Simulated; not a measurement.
Geometry relaxation of LiSi16 (charge +1) (part 2 of 2)

Continued. System: LiSi16 (defect cell, 17 atoms in the cell, total charge +1). Method: DFT PBE-D3(BJ), scalar-relativistic, plane waves, PAW, PAW set soft_1, no spin polarisation; cutoff 420 eV, 2×2×2 k-mesh, Fermi–Dirac smearing of 0.05 eV. It belongs to a series of runs on one base structure; here: end point B relaxed.

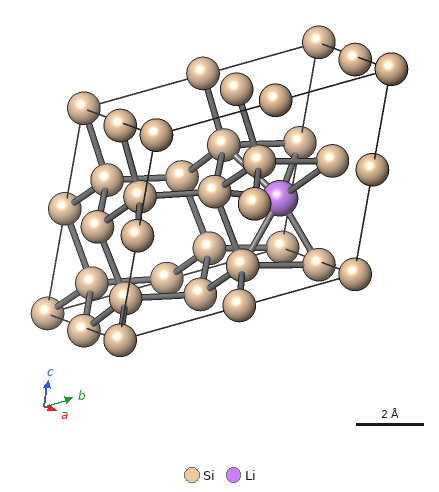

*The geometry at step 5 of the log (ball-and-stick view of the cell of the calculation, seen slightly off an axis).*

```
SCF converged after 6 iterations
Free energy (F): -10388.346530 eV
Harris-Foulkes:  -10388.346530 eV  (|F-HF|=3.72e-9)
Internal energy: -10388.345543 eV  (E = F + TS)
E sigma→0 (E₀):  -10388.346036 eV
Entropy (-TS):   -0.000987 eV (-0.058 meV/atom)
Fermi energy:    6.776812 eV
--- Per-component energies (eV) ---
  E_band       = 8.817849
  E_kinetic    = 665.590087
  E_local      = -518.881289  (includes V_loc(G=0)·N_el)
  E_nonlocal   = 342.777102
  E_hartree    = 165.186173
  E_xc         = -905.095216
  E_vxc        = -766.583504  (∫ρ·V_xc dr)
  E_paw        = -8210.518852  (= ΣΔE_a)
  E_vpaw       = -44.457511  (= ΣTr[D̂ρ^β])
  E_aug_tail   = 0.000859  (compensation charges beyond the density's cutoff)
  E_ewald      = -1921.947170
  E_disp       = -5.457236  (pairwise vdW)
  E_smearing   = -0.000987  (= −TS)
  E_closure    = 0.000000  (closes the sum)
  E_deformation_potential = 13.071136  (in the stress; not in F)
  Σ components = -10388.346530   (vs F -10388.346530, Δ=0.00e0)
--- Forces (eV/Å), atoms counted from 1 ---
  atom   1  Si    -0.00114305    -0.00007487    -0.00093895
  atom   2  Si    -0.00082611     0.00036604    -0.00089153
  atom   3  Si    -0.00109012     0.00100837     0.00098727
  atom   4  Si    -0.00060904     0.00053743     0.00052964
  atom   5  Si    -0.00156930    -0.00145374    -0.00141989
  atom   6  Si    -0.00212761    -0.00212661    -0.00214417
  atom   7  Si    -0.00109427    -0.00092609    -0.00009423
  atom   8  Si    -0.00087390    -0.00092213     0.00040909
  atom   9  Si     0.00090370     0.00072136    -0.00108136
  atom  10  Si     0.00050719     0.00052845    -0.00046384
  atom  11  Si     0.00179040     0.00165649     0.00164963
  atom  12  Si     0.00176879     0.00159237     0.00155193
  atom  13  Si    -0.00005464    -0.00116322    -0.00113078
  atom  14  Si     0.00015188    -0.00075027    -0.00077010
  atom  15  Si     0.00092231    -0.00106925     0.00072067
  atom  16  Si     0.00052606    -0.00048754     0.00054207
  atom  17  Li     0.00283796     0.00258255     0.00256346
  max |Σ_I F_I| component: 2.03e-5 eV/Å
--- Relaxed structure (9 steps of the walk, 9 accepted, 0 SCFs on fresh bases) ---
  F+E_penalty+E_count = -10388.34652996 eV   max|allowed force component| = 2.837e-3 eV/Å
  atoms:
    - { symbol: Si, position: [-0.0033664321416199106, -0.005609578149258313, -0.002424780464787118] }
    - { symbol: Si, position: [0.11887015255352751, 0.12378050377170552, 0.1198000069562811] }
    - { symbol: Si, position: [-0.011186725106343408, -0.001057069629715932, 0.49906759497994047] }
    - { symbol: Si, position: [0.11872381753525321, 0.12358789682722363, 0.6237112530629486] }
    - { symbol: Si, position: [-0.0031900427400954057, 0.49763068093372176, -0.002241892610448326] }
    - { symbol: Si, position: [0.12100782432608198, 0.6218233257312353, 0.12194598112744487] }
    - { symbol: Si, position: [-0.0033650610447425733, 0.49745171569469093, 0.4945129777887407] }
    - { symbol: Si, position: [0.1188682951980955, 0.6196752287055227, 0.6239079303565196] }
    - { symbol: Si, position: [0.49813819492233224, -0.0010496972116397496, -0.010261622236788365] }
    - { symbol: Si, position: [0.6227714728049303, 0.12358697030319193, 0.11966633430459478] }
    - { symbol: Si, position: [0.497933410587144, -0.0012515755034105958, 0.4988746457785913] }
    - { symbol: Si, position: [0.6206591931617156, 0.12145953255889591, 0.6215810806591467] }
    - { symbol: Si, position: [0.4935756427886486, 0.49744975992458595, -0.0024254746669460925] }
    - { symbol: Si, position: [0.6229599989116084, 0.6196837158470192, 0.11980653192382684] }
    - { symbol: Si, position: [0.4981365234739103, 0.48961629131350365, 0.49907323337401643] }
    - { symbol: Si, position: [0.6227726339712658, 0.6195399335040046, 0.6237114279768241] }
    - { symbol: Li, position: [0.3706156507982883, 0.8714109053787242, 0.371533081690095] }
```

**Trajectory as extended XYZ (Å, eV, eV/Å), 9 frames, from step=1 to step=9**
```
17
Lattice="0.0000 5.4300 5.4300 5.4300 0.0000 5.4300 5.4300 5.4300 0.0000" Properties=species:S:1:pos:R:3:forces:R:3 step=1 energy=-10387.35623
Si    0.0000    0.0000    0.0000   -0.1412  -0.0656  -0.1576
Si    1.3575    1.3575    1.3575    0.2674  -1.3833   0.3322
Si    2.7150    2.7150    0.0000    1.6013  -0.4193  -0.4099
Si    4.0725    4.0725    1.3575    0.0645   0.1600   0.1578
Si    2.7150    0.0000    2.7150    0.2150   0.1930   0.1894
Si    4.0725    1.3575    4.0725    0.0471   0.0605   0.0627
Si    5.4300    2.7150    2.7150   -0.1447  -0.1590  -0.0654
Si    6.7875    4.0725    4.0725    0.2948   0.3525  -1.4501
Si    0.0000    2.7150    2.7150   -0.2583  -0.2071   1.1249
Si    1.3575    4.0725    4.0725    0.1469   0.1333   0.0658
Si    2.7150    5.4300    2.7150   -0.0649  -0.0505  -0.0484
Si    4.0725    6.7875    4.0725   -0.1741  -0.1973  -0.2006
Si    2.7150    2.7150    5.4300   -0.0656  -0.1329  -0.1350
Si    4.0725    4.0725    6.7875   -1.0284   0.1691   0.1765
Si    5.4300    5.4300    5.4300   -0.2827   1.1769  -0.2225
Si    6.7875    6.7875    6.7875    0.1504   0.0658   0.1346
Li    6.1770    3.3870    6.0906   -0.6274   0.3039   0.4455
17
Lattice="0.0000 5.4300 5.4300 5.4300 0.0000 5.4300 5.4300 5.4300 0.0000" Properties=species:S:1:pos:R:3:forces:R:3 step=2 energy=-10387.69583
Si    0.0036   -0.0093    0.0026    0.0686   0.0282   0.0824
Si    1.3799    1.3106    1.3824    0.1377  -0.4565   0.1257
Si    2.7627    2.6881   -0.0265    0.5512  -0.1896  -0.1908
Si    4.0803    4.0688    1.3537   -0.0246  -0.0818  -0.0799
Si    2.7729    0.0514    2.7658   -0.0345  -0.0264  -0.0247
Si    4.1120    1.3971    4.1122    0.0302   0.0222   0.0209
Si    5.4335    2.7177    2.7060    0.0710   0.0831   0.0288
Si    6.8105    4.0978    4.0256    0.1470   0.1373  -0.4914
Si   -0.0234    2.6930    2.7599   -0.1034  -0.1167   0.3148
Si    1.3542    4.0679    4.0810   -0.0755  -0.0639  -0.0205
Si    2.6739    5.3899    2.6749   -0.0193  -0.0271  -0.0282
Si    4.0216    6.7319    4.0158    0.0199   0.0299   0.0309
Si    2.7064    2.7183    5.4331    0.0253   0.0649   0.0667
Si    4.0306    4.0921    6.8073   -0.2915   0.0859   0.0836
Si    5.4058    5.4759    5.4076   -0.1101   0.3377  -0.1248
Si    6.7843    6.7962    6.7829   -0.0779  -0.0210  -0.0644
Li    6.1682    3.3996    6.1065   -0.3140   0.1939   0.2710
17
Lattice="0.0000 5.4300 5.4300 5.4300 0.0000 5.4300 5.4300 5.4300 0.0000" Properties=species:S:1:pos:R:3:forces:R:3 step=3 energy=-10387.76810
Si    0.0264   -0.0094    0.0256    0.0173  -0.0062   0.0197
Si    1.4095    1.2893    1.4082   -0.0340   0.0142  -0.0794
Si    2.7866    2.6564   -0.0586   -0.0522   0.0349   0.0286
Si    4.0804    4.0422    1.3271    0.0175  -0.0275  -0.0272
Si    2.8139    0.0894    2.8033    0.0035   0.0115   0.0126
Si    4.1522    1.4340    4.1486    0.0478   0.0473   0.0473
Si    5.4568    2.7412    2.7057    0.0189   0.0210  -0.0062
Si    6.8402    4.1243    4.0037   -0.0384  -0.0783   0.0176
Si   -0.0509    2.6624    2.7788    0.0350  -0.0031  -0.0104
Si    1.3306    4.0444    4.0798   -0.0174  -0.0157   0.0170
Si    2.6347    5.3472    2.6316   -0.0458  -0.0462  -0.0463
Si    3.9812    6.6878    3.9712   -0.0153  -0.0081  -0.0069
Si    2.7074    2.7387    5.4535   -0.0067   0.0098   0.0100
Si    4.0127    4.1181    6.8327   -0.0285  -0.0383  -0.0439
Si    5.3782    5.4954    5.3764    0.0411  -0.0186  -0.0033
Si    6.7603    6.7952    6.7591   -0.0189   0.0170  -0.0169
Li    6.1566    3.4306    6.1439    0.0763   0.0865   0.0879
17
Lattice="0.0000 5.4300 5.4300 5.4300 0.0000 5.4300 5.4300 5.4300 0.0000" Properties=species:S:1:pos:R:3:forces:R:3 step=4 energy=-10387.83868
Si    0.0279   -0.0126    0.0247   -0.0059   0.0320  -0.0087
Si    1.4075    1.2907    1.4026   -0.0736   0.0567  -0.0862
Si    2.7898    2.6430   -0.0726   -0.1963  -0.0117  -0.0137
Si    4.0817    4.0273    1.3119    0.0239  -0.0129  -0.0133
Si    2.8123    0.0909    2.8050    0.0079   0.0065   0.0060
Si    4.1569    1.4374    4.1517    0.0012   0.0019   0.0022
Si    5.4582    2.7405    2.7020   -0.0062  -0.0086   0.0315
Si    6.8378    4.1186    4.0050   -0.0760  -0.0871   0.0616
Si   -0.0657    2.6450    2.7833   -0.0246  -0.0359  -0.1554
Si    1.3169    4.0290    4.0783   -0.0126  -0.0151   0.0212
Si    2.6077    5.3184    2.6028    0.0133   0.0140   0.0139
Si    3.9532    6.6619    3.9460    0.0059   0.0040   0.0040
Si    2.7057    2.7385    5.4531    0.0330  -0.0062  -0.0066
Si    4.0115    4.1164    6.8307    0.0237  -0.0696  -0.0709
Si    5.3641    5.4993    5.3592   -0.0214  -0.1608  -0.0347
Si    6.7467    6.7939    6.7434   -0.0123   0.0213  -0.0153
Li    6.2649    3.5487    6.2636    0.3201   0.2716   0.2644
17
Lattice="0.0000 5.4300 5.4300 5.4300 0.0000 5.4300 5.4300 5.4300 0.0000" Properties=species:S:1:pos:R:3:forces:R:3 step=5 energy=-10387.96905
Si    0.0202   -0.0163    0.0163   -0.0191   0.0206  -0.0237
Si    1.3959    1.2898    1.3881   -0.0568   0.1063  -0.0412
Si    2.7791    2.6373   -0.0787   -0.2095  -0.0596  -0.0580
Si    4.0785    4.0204    1.3049    0.0025  -0.0099  -0.0105
Si    2.8017    0.0814    2.7955   -0.0214  -0.0239  -0.0248
Si    4.1493    1.4301    4.1445   -0.0421  -0.0429  -0.0430
Si    5.4504    2.7321    2.6983   -0.0203  -0.0244   0.0198
Si    6.8259    4.1042    4.0041   -0.0561  -0.0426   0.1078
Si   -0.0718    2.6367    2.7736   -0.0732  -0.0623  -0.2022
Si    1.3098    4.0214    4.0746   -0.0153  -0.0185  -0.0011
Si    2.6035    5.3145    2.5988    0.0533   0.0512   0.0509
Si    3.9492    6.6588    3.9431    0.0028   0.0011   0.0014
Si    2.7021    2.7308    5.4452    0.0229  -0.0162  -0.0167
Si    4.0091    4.1045    6.8185    0.1050  -0.0498  -0.0478
Si    5.3584    5.4892    5.3508   -0.0735  -0.2019  -0.0609
Si    6.7396    6.7902    6.7358   -0.0143  -0.0010  -0.0181
Li    6.3762    3.6620    6.3771    0.4157   0.3744   0.3687
17
Lattice="0.0000 5.4300 5.4300 5.4300 0.0000 5.4300 5.4300 5.4300 0.0000" Properties=species:S:1:pos:R:3:forces:R:3 step=6 energy=-10388.12284
Si    0.0126   -0.0178    0.0079   -0.0377  -0.0230  -0.0390
Si    1.3826    1.2937    1.3750   -0.0173   0.0782   0.0062
Si    2.7575    2.6299   -0.0862   -0.1239  -0.0428  -0.0397
Si    4.0736    4.0138    1.2982   -0.0193  -0.0212  -0.0213
Si    2.7907    0.0705    2.7846   -0.0650  -0.0599  -0.0591
Si    4.1399    1.4209    4.1354   -0.0745  -0.0781  -0.0789
Si    5.4427    2.7236    2.6967   -0.0381  -0.0394  -0.0233
Si    6.8126    4.0909    4.0081   -0.0155   0.0052   0.0746
Si   -0.0804    2.6280    2.7533   -0.0425  -0.0239  -0.1550
Si    1.3027    4.0137    4.0690   -0.0258  -0.0253  -0.0201
Si    2.6062    5.3175    2.6019    0.0871   0.0828   0.0824
Si    3.9501    6.6603    3.9448   -0.0107  -0.0021  -0.0007
Si    2.7008    2.7233    5.4376   -0.0227  -0.0367  -0.0368
Si    4.0120    4.0917    6.8057    0.1060  -0.0102  -0.0074
Si    5.3500    5.4688    5.3423   -0.0455  -0.1502  -0.0237
Si    6.7327    6.7847    6.7282   -0.0254  -0.0202  -0.0249
Li    6.4908    3.7735    6.4881    0.3724   0.3684   0.3682
17
Lattice="0.0000 5.4300 5.4300 5.4300 0.0000 5.4300 5.4300 5.4300 0.0000" Properties=species:S:1:pos:R:3:forces:R:3 step=7 energy=-10388.25410
Si    0.0005   -0.0219   -0.0045   -0.0380  -0.0149  -0.0348
Si    1.3687    1.2996    1.3632   -0.0295   0.0034  -0.0422
Si    2.7358    2.6249   -0.0909   -0.0920   0.0281   0.0265
Si    4.0651    4.0100    1.2944    0.0155  -0.0225  -0.0222
Si    2.7699    0.0487    2.7627   -0.0620  -0.0540  -0.0526
Si    4.1177    1.3986    4.1130   -0.0557  -0.0565  -0.0567
Si    5.4304    2.7111    2.6925   -0.0369  -0.0341  -0.0149
Si    6.7988    4.0790    4.0136   -0.0310  -0.0419   0.0063
Si   -0.0855    2.6246    2.7292    0.0186   0.0079  -0.0689
Si    1.2984    4.0092    4.0601   -0.0162  -0.0147   0.0174
Si    2.6234    5.3347    2.6191    0.0762   0.0742   0.0741
Si    3.9603    6.6700    3.9543    0.0350   0.0433   0.0444
Si    2.6972    2.7114    5.4258   -0.0153  -0.0425  -0.0420
Si    4.0205    4.0783    6.7926   -0.0145  -0.0319  -0.0337
Si    5.3446    5.4450    5.3389    0.0211  -0.0718   0.0089
Si    6.7285    6.7758    6.7237   -0.0173   0.0170  -0.0155
Li    6.6028    3.8880    6.6030    0.2432   0.2121   0.2074
17
Lattice="0.0000 5.4300 5.4300 5.4300 0.0000 5.4300 5.4300 5.4300 0.0000" Properties=species:S:1:pos:R:3:forces:R:3 step=8 energy=-10388.34161
Si   -0.0335   -0.0292   -0.0386   -0.0096  -0.0068  -0.0096
Si    1.3331    1.2967    1.3278   -0.0065   0.0073  -0.0083
Si    2.7104    2.6434   -0.0723   -0.0190   0.0034   0.0032
Si    4.0594    4.0256    1.3100   -0.0022  -0.0002  -0.0002
Si    2.7087   -0.0112    2.7030   -0.0199  -0.0195  -0.0194
Si    4.0570    1.3374    4.0517   -0.0143  -0.0139  -0.0139
Si    5.3965    2.6771    2.6851   -0.0094  -0.0094  -0.0069
Si    6.7631    4.0435    4.0109   -0.0068  -0.0084   0.0079
Si   -0.0674    2.6430    2.7051    0.0010  -0.0007  -0.0137
Si    1.3148    4.0254    4.0542    0.0009   0.0011  -0.0016
Si    2.6840    5.3947    2.6790    0.0186   0.0189   0.0190
Si    4.0166    6.7272    4.0116    0.0182   0.0189   0.0190
Si    2.6901    2.6770    5.3913   -0.0066  -0.0107  -0.0107
Si    4.0165    4.0432    6.7575    0.0037  -0.0063  -0.0065
Si    5.3627    5.4207    5.3573    0.0015  -0.0143  -0.0004
Si    6.7448    6.7699    6.7397    0.0008  -0.0017   0.0009
Li    6.7203    4.0026    6.7172    0.0502   0.0426   0.0415
17
Lattice="0.0000 5.4300 5.4300 5.4300 0.0000 5.4300 5.4300 5.4300 0.0000" Properties=species:S:1:pos:R:3:forces:R:3 step=9 energy=-10388.34653
Si   -0.0436   -0.0314   -0.0487   -0.0011  -0.0001  -0.0009
Si    1.3226    1.2960    1.3176   -0.0008   0.0004  -0.0009
Si    2.7042    2.6492   -0.0665   -0.0011   0.0010   0.0010
Si    4.0578    4.0314    1.3158   -0.0006   0.0005   0.0005
Si    2.6900   -0.0295    2.6848   -0.0016  -0.0015  -0.0014
Si    4.0387    1.3192    4.0336   -0.0021  -0.0021  -0.0021
Si    5.3864    2.6669    2.6829   -0.0011  -0.0009  -0.0001
Si    6.7527    4.0333    4.0103   -0.0009  -0.0009   0.0004
Si   -0.0614    2.6492    2.6992    0.0009   0.0007  -0.0011
Si    1.3209    4.0314    4.0527    0.0005   0.0005  -0.0005
Si    2.7021    5.4127    2.6970    0.0018   0.0017   0.0016
Si    4.0347    6.7454    4.0297    0.0018   0.0016   0.0016
Si    2.6880    2.6669    5.3813   -0.0001  -0.0012  -0.0011
Si    4.0154    4.0332    6.7476    0.0002  -0.0008  -0.0008
Si    5.3686    5.4148    5.3635    0.0009  -0.0011   0.0007
Si    6.7509    6.7684    6.7458    0.0005  -0.0005   0.0005
Li    6.7492    4.0299    6.7442    0.0028   0.0026   0.0026
```

This output came from the following input.

**The input**
```yaml
crystal:
  lattice:
    - [0.0, 5.43, 5.43]
    - [5.43, 0.0, 5.43]
    - [5.43, 5.43, 0.0]
  atoms:
    - { symbol: Si, position: [0.0, 0.0, 0.0] }
    - { symbol: Si, position: [0.125, 0.125, 0.125] }
    - { symbol: Si, position: [0.0, 0.0, 0.5] }
    - { symbol: Si, position: [0.125, 0.125, 0.625] }
    - { symbol: Si, position: [0.0, 0.5, 0.0] }
    - { symbol: Si, position: [0.125, 0.625, 0.125] }
    - { symbol: Si, position: [0.0, 0.5, 0.5] }
    - { symbol: Si, position: [0.125, 0.625, 0.625] }
    - { symbol: Si, position: [0.5, 0.0, 0.0] }
    - { symbol: Si, position: [0.625, 0.125, 0.125] }
    - { symbol: Si, position: [0.5, 0.0, 0.5] }
    - { symbol: Si, position: [0.625, 0.125, 0.625] }
    - { symbol: Si, position: [0.5, 0.5, 0.0] }
    - { symbol: Si, position: [0.625, 0.625, 0.125] }
    - { symbol: Si, position: [0.5, 0.5, 0.5] }
    - { symbol: Si, position: [0.625, 0.625, 0.625] }
    - { symbol: Li, position: [0.30392455, 0.81772854, 0.31983831] }
total_charge: 1
basis:
  ecutwfc: 420.0
kpoints:
  mp_grid: { grid: [2, 2, 2] }
hamiltonian:
  xc: pbe
  dispersion: d3bj
  pseudopotentials: { kind: paw, paw: { folder: soft_1 } }
scf:
  occupations: { method: fermi_dirac, width: 0.05 }
  lower_state_search: "off"
relax:
  f_tol: 0.03
  max_steps: 60
  adjacent_minimum: "off"
```

Run as:
```bash
dft run input.yaml --threads 1 --pin off --max-ram 3072MiB --backend cpu --events-out ev --progress --plain --runs-dir out
```

**Key numbers**

| quantity | value |
| --- | --- |
| outcome | converged |
| electrons treated | 66 |
| free energy | −10388.3465 eV |
| Fermi energy | 6.777 eV |
| final volume | 320.21 Å³ |
| largest force (length of the vector) at the end | 0.005 eV/Å |
| hardware | 1 thread of Arm Neoverse V2, 24 GiB of memory available, shared host |
| wall time | 37 s |
| peak memory | 0.51 GiB |

The cell is charged and computed with a neutralising background, so its energy and pressure depend on the cell and aren't those of a real crystal. The k-point mesh may be coarse for a cell of this size, so the results may not be converged.
